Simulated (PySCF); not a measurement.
# NaAs (triplet): the SCF solver's settings

Do solver options change the result for NaAs (triplet), or only the number of cycles?

Program: PySCF 2.14.0. Level of theory: method and basis as typed in the scripts. These are calculated values, not measurements.

2 further runs of the same task are left out: 2 that didn't finish.

## (1) Starting geometry

NaAs (triplet): 2 atoms, charge 0, spin multiplicity 3.

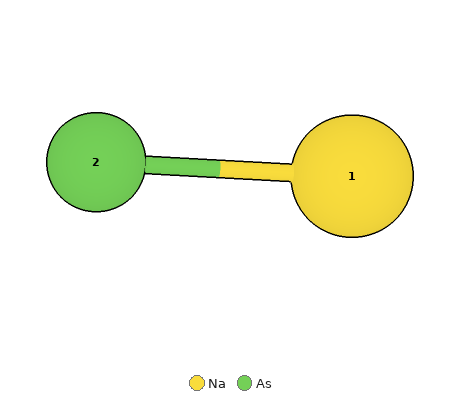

The starting geometry (sodium yellow, arsenic green); atoms are numbered from 1 in the order of the file.

## (2) Base script

Contents of input.py:

```python
from pyscf import gto, scf, mp

mol = gto.M(
    atom='Na 0 0 0; As 0 0 2.75',
    basis='def2-svpd',
    charge=0,
    spin=2,
    verbose=4,
)
mf = scf.UHF(mol)
mf.kernel()
mp.MP2(mf).kernel()
mf.dip_moment()
print('orbital energies (hartree):', [e[max(0, n-3):n+3].round(4) for e, n in zip(mf.mo_energy, mol.nelec)])
```

Launch:

```console
OMP_NUM_THREADS=1 python input.py
```

Its log is not repeated here.

In short: E(SCF) = -2395.720084 Eh, 12 cycles, E(MP2) − E(SCF) = -0.24242 Eh, ⟨S²⟩ = 2.073, μ = 7.68 D (of the SCF density).

The bond length is a typed value, not an optimised one. The triplet is typed in the script; nothing here shows that it is the ground state.

## (3) DIIS space 20

Variant 1 changes DIIS space: default → 20.

Changes to input.py since step 2:

```diff
@@ -10,2 +10,3 @@
 mf = scf.UHF(mol)
+mf.diis_space = 20
 mf.kernel()
```

Launch:

```console
OMP_NUM_THREADS=1 python input.py
```

Log:

```text
PySCF version 2.14.0

[INPUT] verbose = 4
[INPUT] num. atoms = 2
[INPUT] num. electrons = 44
[INPUT] charge = 0
[INPUT] spin (= nelec alpha-beta = 2S) = 2
[INPUT] symmetry False subgroup None
[INPUT] Mole.unit = angstrom
[INPUT] Symbol           X                Y                Z      unit          X                Y                Z       unit  Magmom
[INPUT]  1 Na     0.000000000000   0.000000000000   0.000000000000 AA    0.000000000000   0.000000000000   0.000000000000 Bohr   0.0
[INPUT]  2 As     0.000000000000   0.000000000000   2.750000000000 AA    0.000000000000   0.000000000000   5.196746842554 Bohr   0.0

nuclear repulsion = 69.85139184144
number of shells = 22
number of NR pGTOs = 116
number of NR cGTOs = 56
basis = def2-svpd
ecp = {}

******** <class 'pyscf.scf.uhf.UHF'> ********
method = UHF
initial guess = minao
damping factor = 0
level_shift factor = 0
DIIS = <class 'pyscf.scf.diis.CDIIS'>
diis_start_cycle = 1
diis_space = 20
diis_damp = 0
SCF conv_tol = 1e-09
SCF conv_tol_grad = None
SCF max_cycles = 50
direct_scf = True
direct_scf_tol = 1e-13
number electrons alpha = 23  beta = 21
Set gradient conv threshold to 3.16228e-05
init E= -2394.66861701973
[... the frontier-level lines of each cycle are left out ...]

cycle= 1 E= -2395.7100655066  delta_E= -1.04  |g|= 0.0858  |ddm|= 1.06
cycle= 2 E= -2395.71839003174  delta_E= -0.00832  |g|= 0.028  |ddm|= 0.275
cycle= 3 E= -2395.71945405195  delta_E= -0.00106  |g|= 0.0128  |ddm|= 0.0821
cycle= 4 E= -2395.71965833354  delta_E= -0.000204  |g|= 0.00513  |ddm|= 0.0363
cycle= 5 E= -2395.71975533214  delta_E= -9.7e-05  |g|= 0.00366  |ddm|= 0.0218
cycle= 6 E= -2395.71987505554  delta_E= -0.00012  |g|= 0.00275  |ddm|= 0.0305
cycle= 7 E= -2395.72002553019  delta_E= -0.00015  |g|= 0.00147  |ddm|= 0.0559
cycle= 8 E= -2395.72008184696  delta_E= -5.63e-05  |g|= 0.000351  |ddm|= 0.0506
cycle= 9 E= -2395.72008399887  delta_E= -2.15e-06  |g|= 8.87e-05  |ddm|= 0.00943
cycle= 10 E= -2395.72008408323  delta_E= -8.44e-08  |g|= 2.53e-05  |ddm|= 0.00175
cycle= 11 E= -2395.72008408573  delta_E= -2.5e-09  |g|= 6.8e-06  |ddm|= 0.000194
cycle= 12 E= -2395.72008408586  delta_E= -1.31e-10  |g|= 3.01e-06  |ddm|= 6.63e-05
Extra cycle  E= -2395.72008408588  delta_E= -1.82e-11  |g|= 1.77e-06  |ddm|= 1.46e-05
converged SCF energy = -2395.72008408588  <S^2> = 2.0734112  2S+1 = 3.048548

******** <class 'pyscf.mp.ump2.UMP2'> ********
nocc = (np.int64(23), np.int64(21)), nmo = (56, 56)
E(UMP2) = -2395.96250840092  E_corr = -0.242424315043317
E(SCS-UMP2) = -2395.94209726856  E_corr = -0.222013182678173
E_corr(same-spin) = -0.0794953792774697
E_corr(oppo-spin) = -0.162928935765847
Dipole moment(X, Y, Z, Debye): -0.00000, -0.00000, -7.67693
orbital energies (hartree): [array([-0.2959, -0.2959, -0.2691, -0.0046,  0.0369,  0.0369]), array([-1.5335, -0.5331, -0.2065, -0.006 ,  0.0241,  0.0241])]
```

It took 1.3 s on 1 thread of Arm Neoverse V2, shared host.

This run: E(SCF) = -2395.720084 Eh (no change), 12 cycles, E(MP2) − E(SCF) = -0.24242 Eh, ⟨S²⟩ = 2.073, μ = 7.68 D (of the SCF density).

## (4) Cycle limit 200

Variant 2 changes cycle limit: 50 → 200.

Changes to input.py since step 2:

```diff
@@ -10,2 +10,3 @@
 mf = scf.UHF(mol)
+mf.max_cycle = 200
 mf.kernel()
```

Launch:

```console
OMP_NUM_THREADS=1 python input.py
```

Log:

```text
[... 27 set-up lines left out, the same as in an earlier log ...]
diis_space = 8
[... 3 set-up lines left out, the same as in an earlier log ...]
SCF max_cycles = 200
[... 4 set-up lines left out, the same as in an earlier log ...]
init E= -2394.66861701973
[... the frontier-level lines of each cycle are left out ...]

cycle= 1 E= -2395.7100655066  delta_E= -1.04  |g|= 0.0858  |ddm|= 1.06
cycle= 2 E= -2395.71839003174  delta_E= -0.00832  |g|= 0.028  |ddm|= 0.275
cycle= 3 E= -2395.71945405195  delta_E= -0.00106  |g|= 0.0128  |ddm|= 0.0821
cycle= 4 E= -2395.71965833354  delta_E= -0.000204  |g|= 0.00513  |ddm|= 0.0363
cycle= 5 E= -2395.71975533214  delta_E= -9.7e-05  |g|= 0.00366  |ddm|= 0.0218
cycle= 6 E= -2395.71987505554  delta_E= -0.00012  |g|= 0.00275  |ddm|= 0.0305
cycle= 7 E= -2395.72002553019  delta_E= -0.00015  |g|= 0.00147  |ddm|= 0.0559
cycle= 8 E= -2395.72008184696  delta_E= -5.63e-05  |g|= 0.000351  |ddm|= 0.0506
cycle= 9 E= -2395.72008399887  delta_E= -2.15e-06  |g|= 8.87e-05  |ddm|= 0.00943
cycle= 10 E= -2395.72008408278  delta_E= -8.39e-08  |g|= 2.58e-05  |ddm|= 0.00173
cycle= 11 E= -2395.72008408564  delta_E= -2.85e-09  |g|= 8.66e-06  |ddm|= 0.000211
cycle= 12 E= -2395.72008408583  delta_E= -1.92e-10  |g|= 3.72e-06  |ddm|= 6.6e-05
Extra cycle  E= -2395.72008408586  delta_E= -3.23e-11  |g|= 2.2e-06  |ddm|= 2.24e-05
converged SCF energy = -2395.72008408586  <S^2> = 2.0734061  2S+1 = 3.0485446

******** <class 'pyscf.mp.ump2.UMP2'> ********
nocc = (np.int64(23), np.int64(21)), nmo = (56, 56)
E(UMP2) = -2395.96250844338  E_corr = -0.242424357518977
E(SCS-UMP2) = -2395.94209731074  E_corr = -0.222013224880539
E_corr(same-spin) = -0.0794953893948842
E_corr(oppo-spin) = -0.162928968124092
Dipole moment(X, Y, Z, Debye): -0.00000, -0.00000, -7.67699
orbital energies (hartree): [array([-0.2959, -0.2959, -0.2691, -0.0046,  0.0369,  0.0369]), array([-1.5335, -0.5331, -0.2065, -0.006 ,  0.0241,  0.0241])]
```

Wall time 1.3 s (1 thread of Arm Neoverse V2, shared host).

Outcome: E(SCF) = -2395.720084 Eh (no change), 12 cycles, E(MP2) − E(SCF) = -0.24242 Eh, ⟨S²⟩ = 2.073, μ = 7.68 D (of the SCF density).

## (5) Level shift 0.3 hartree

Variant 3 changes level shift: none → 0.3 hartree.

Changes to input.py since step 2:

```diff
@@ -10,2 +10,3 @@
 mf = scf.UHF(mol)
+mf.level_shift = 0.3
 mf.kernel()
```

Launch:

```console
OMP_NUM_THREADS=1 python input.py
```

Log:

```text
[... 24 set-up lines left out, the same as in an earlier log ...]
level_shift factor = 0.3
[... 11 set-up lines left out, the same as in an earlier log ...]
init E= -2394.66861701973
[... the frontier-level lines of each cycle are left out ...]

cycle= 1 E= -2395.70582891485  delta_E= -1.04  |g|= 0.0952  |ddm|= 1.02
cycle= 2 E= -2395.71551538336  delta_E= -0.00969  |g|= 0.0402  |ddm|= 0.219
cycle= 3 E= -2395.7181526962  delta_E= -0.00264  |g|= 0.0183  |ddm|= 0.111
cycle= 4 E= -2395.7190069281  delta_E= -0.000854  |g|= 0.0106  |ddm|= 0.0635
cycle= 5 E= -2395.71939219926  delta_E= -0.000385  |g|= 0.00753  |ddm|= 0.0457
cycle= 6 E= -2395.71963114222  delta_E= -0.000239  |g|= 0.00525  |ddm|= 0.0402
cycle= 7 E= -2395.71978500841  delta_E= -0.000154  |g|= 0.00374  |ddm|= 0.0348
cycle= 8 E= -2395.71987772547  delta_E= -9.27e-05  |g|= 0.00288  |ddm|= 0.0261
cycle= 9 E= -2395.71993874207  delta_E= -6.1e-05  |g|= 0.0023  |ddm|= 0.0198
cycle= 10 E= -2395.71998589278  delta_E= -4.72e-05  |g|= 0.0019  |ddm|= 0.0179
[... 6 lines of further cycles left out ...]
cycle= 17 E= -2395.72008242467  delta_E= -1.84e-06  |g|= 0.000513  |ddm|= 0.00484
cycle= 18 E= -2395.72008330573  delta_E= -8.81e-07  |g|= 0.000341  |ddm|= 0.00291
cycle= 19 E= -2395.72008372533  delta_E= -4.2e-07  |g|= 0.000252  |ddm|= 0.00213
cycle= 20 E= -2395.72008393309  delta_E= -2.08e-07  |g|= 0.000182  |ddm|= 0.0016
cycle= 21 E= -2395.72008402522  delta_E= -9.21e-08  |g|= 0.000116  |ddm|= 0.00103
cycle= 22 E= -2395.7200840629  delta_E= -3.77e-08  |g|= 6.78e-05  |ddm|= 0.00075
cycle= 23 E= -2395.72008407678  delta_E= -1.39e-08  |g|= 3.9e-05  |ddm|= 0.000497
cycle= 24 E= -2395.72008408208  delta_E= -5.3e-09  |g|= 2.68e-05  |ddm|= 0.000306
cycle= 25 E= -2395.72008408434  delta_E= -2.26e-09  |g|= 1.96e-05  |ddm|= 0.000201
cycle= 26 E= -2395.72008408528  delta_E= -9.45e-10  |g|= 1.25e-05  |ddm|= 0.000124
Extra cycle  E= -2395.72008408578  delta_E= -4.94e-10  |g|= 6.63e-06  |ddm|= 9.38e-05
converged SCF energy = -2395.72008408578  <S^2> = 2.073435  2S+1 = 3.0485636

******** <class 'pyscf.mp.ump2.UMP2'> ********
nocc = (np.int64(23), np.int64(21)), nmo = (56, 56)
E(UMP2) = -2395.96250836011  E_corr = -0.242424274335974
E(SCS-UMP2) = -2395.94209717323  E_corr = -0.222013087451732
E_corr(same-spin) = -0.0794954327901198
E_corr(oppo-spin) = -0.162928841545854
Dipole moment(X, Y, Z, Debye):  0.00000,  0.00000, -7.67688
orbital energies (hartree): [array([-0.2959, -0.2959, -0.2691, -0.0046,  0.0369,  0.0369]), array([-1.5335, -0.5331, -0.2065, -0.006 ,  0.0241,  0.0241])]
```

Wall time 1.5 s (1 thread of Arm Neoverse V2, shared host).

Result: E(SCF) = -2395.720084 Eh (no change), 26 cycles, E(MP2) − E(SCF) = -0.24242 Eh, ⟨S²⟩ = 2.073, μ = 7.68 D (of the SCF density).

## (6) Initial guess hcore

Variant 4 changes initial guess: minao → hcore.

Changes to input.py since step 2:

```diff
@@ -10,2 +10,3 @@
 mf = scf.UHF(mol)
+mf.init_guess = 'hcore'
 mf.kernel()
```

Launch:

```console
OMP_NUM_THREADS=1 python input.py
```

Log:

```text
[... 22 set-up lines left out, the same as in an earlier log ...]
initial guess = hcore
[... 13 set-up lines left out, the same as in an earlier log ...]
Initial guess from hcore.
[... 1 set-up line left out, the same as in an earlier log ...]
[... the frontier-level lines of each cycle are left out ...]
[... 1 set-up line left out, the same as in an earlier log ...]
[... 1 set-up line left out, the same as in an earlier log ...]
[... 1 set-up line left out, the same as in an earlier log ...]
init E= -2298.0326661542

cycle= 1 E= -2091.123506281  delta_E=  207  |g|= 6.31  |ddm|= 58.8

cycle= 2 E= -2299.18967190636  delta_E= -208  |g|= 4.73  |ddm|=   60
cycle= 3 E= -2391.93338553483  delta_E= -92.7  |g|= 3.87  |ddm|= 14.6
cycle= 4 E= -2394.22803900178  delta_E= -2.29  |g|= 2.39  |ddm|= 5.03
cycle= 5 E= -2395.70565847949  delta_E= -1.48  |g|= 0.158  |ddm|= 4.89
cycle= 6 E= -2395.71906287772  delta_E= -0.0134  |g|= 0.0299  |ddm|= 0.306
cycle= 7 E= -2395.71976050641  delta_E= -0.000698  |g|= 0.00885  |ddm|= 0.0975
cycle= 8 E= -2395.7199094778  delta_E= -0.000149  |g|= 0.00323  |ddm|= 0.0361
cycle= 9 E= -2395.71996423401  delta_E= -5.48e-05  |g|= 0.00209  |ddm|= 0.0216
cycle= 10 E= -2395.7200049627  delta_E= -4.07e-05  |g|= 0.00168  |ddm|= 0.0176
cycle= 11 E= -2395.72007198075  delta_E= -6.7e-05  |g|= 0.000763  |ddm|= 0.0431
cycle= 12 E= -2395.72008298055  delta_E= -1.1e-05  |g|= 0.000279  |ddm|= 0.0209
cycle= 13 E= -2395.72008399462  delta_E= -1.01e-06  |g|= 6.64e-05  |ddm|= 0.00652
cycle= 14 E= -2395.72008407995  delta_E= -8.53e-08  |g|= 2.05e-05  |ddm|= 0.00187
cycle= 15 E= -2395.72008408583  delta_E= -5.88e-09  |g|= 4.77e-06  |ddm|= 0.00058
cycle= 16 E= -2395.7200840859  delta_E= -6.46e-11  |g|= 1.24e-06  |ddm|= 3.52e-05
Extra cycle  E= -2395.7200840859  delta_E= -7.73e-12  |g|= 6.86e-07  |ddm|= 8.45e-06
converged SCF energy = -2395.7200840859  <S^2> = 2.0734225  2S+1 = 3.0485554

******** <class 'pyscf.mp.ump2.UMP2'> ********
nocc = (np.int64(23), np.int64(21)), nmo = (56, 56)
E(UMP2) = -2395.96250841561  E_corr = -0.242424329710843
E(SCS-UMP2) = -2395.94209728114  E_corr = -0.22201319523928
E_corr(same-spin) = -0.0794953850927677
E_corr(oppo-spin) = -0.162928944618076
Dipole moment(X, Y, Z, Debye):  0.00000,  0.00000, -7.67676
orbital energies (hartree): [array([-0.2959, -0.2959, -0.2691, -0.0046,  0.0369,  0.0369]), array([-1.5335, -0.5331, -0.2065, -0.006 ,  0.0241,  0.0241])]
```

Run time: 1.3 s. Hardware: 1 thread of Arm Neoverse V2, shared host.

Result: E(SCF) = -2395.720084 Eh (no change), 16 cycles, E(MP2) − E(SCF) = -0.24242 Eh, ⟨S²⟩ = 2.073, μ = 7.68 D (of the SCF density).

## (7) Comparison

| run | E(SCF) (hartree) | from base (eV) | cycles | gap, α spin (eV) | SCF dipole (D) | after the SCF |
| --- | --- | --- | --- | --- | --- | --- |
| base | -2395.720084 | 0 | 12 | 7.20 | 7.68 | MP2 correlation -6.597 eV |
| DIIS space 20 | -2395.720084 | 0.0000 | 12 | 7.20 | 7.68 | MP2 correlation -6.597 eV |
| cycle limit 200 | -2395.720084 | 0.0000 | 12 | 7.20 | 7.68 | MP2 correlation -6.597 eV |
| level shift 0.3 hartree | -2395.720084 | 0.0000 | 26 | 7.20 | 7.68 | MP2 correlation -6.597 eV |
| initial guess hcore | -2395.720084 | 0.0000 | 16 | 7.20 | 7.68 | MP2 correlation -6.597 eV |

Wall time on 1 thread of Arm Neoverse V2, shared host, start-up included: base 1.3 s; DIIS space 20 1.3 s; cycle limit 200 1.3 s; level shift 0.3 hartree 1.5 s; initial guess hcore 1.3 s.

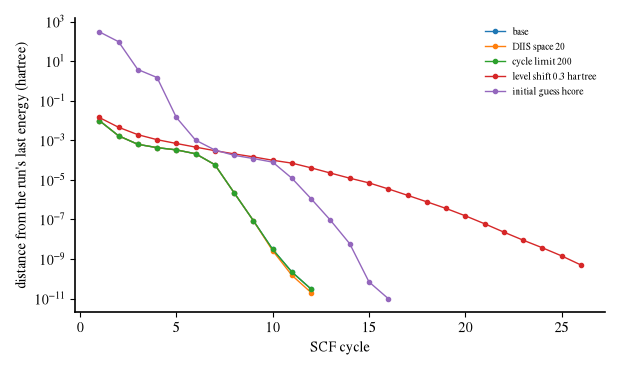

How each run approaches its own final energy.

No change of the SCF energy comes from DIIS space 20 or cycle limit 200 or level shift 0.3 hartree or initial guess hcore. The base needs 12 cycles and the run with level shift 0.3 hartree needs 26.
